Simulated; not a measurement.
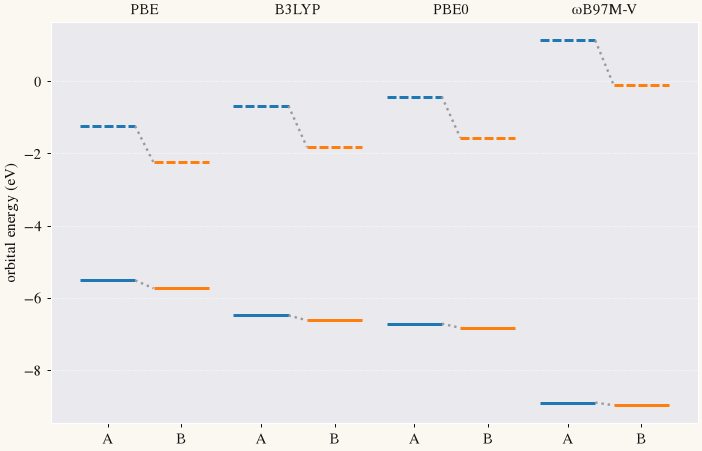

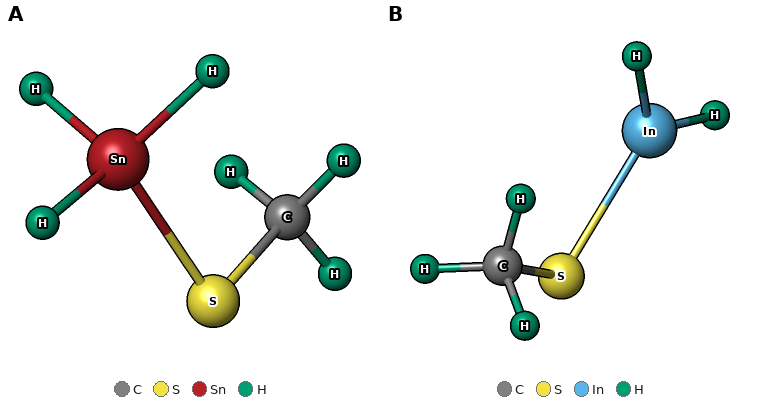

One change: A, CH₆SSn (SMILES C[S][SnH3]), becomes B, CH₅InS (SMILES C[S][InH2]). SnH₃ on S is replaced by InH₂. HOMO (solid) and LUMO (dashed) computed in def2-TZVPP at PBE0-D4/def2-TZVP geometries, both minima by their frequencies, gas phase. Empty levels above zero depend strongly on the basis.

**What does the change do to HOMO and LUMO?**

PBE: the HOMO falls by 0.22 eV, the LUMO falls by 1.01 eV, and the separation goes from 4.27 to 3.49 eV. B3LYP: the HOMO falls by 0.13 eV, the LUMO falls by 1.14 eV, and the separation goes from 5.80 to 4.80 eV. PBE0: the HOMO falls by 0.11 eV, the LUMO falls by 1.14 eV, and the separation goes from 6.29 to 5.27 eV. ωB97M-V: the HOMO falls by 0.07 eV, the LUMO falls by 1.23 eV, and the separation goes from 10.03 to 8.87 eV.

**Do the functionals agree on the effect?**

They agree on the direction for both levels; the HOMO shift lies between −0.22 and −0.07 eV and the LUMO shift between −1.23 and −1.01 eV, while the separations themselves differ by up to 5.8 eV between functionals.

Caveats: core potentials past krypton; spin-orbit coupling is left out, and with In and Sn it can shift these values.
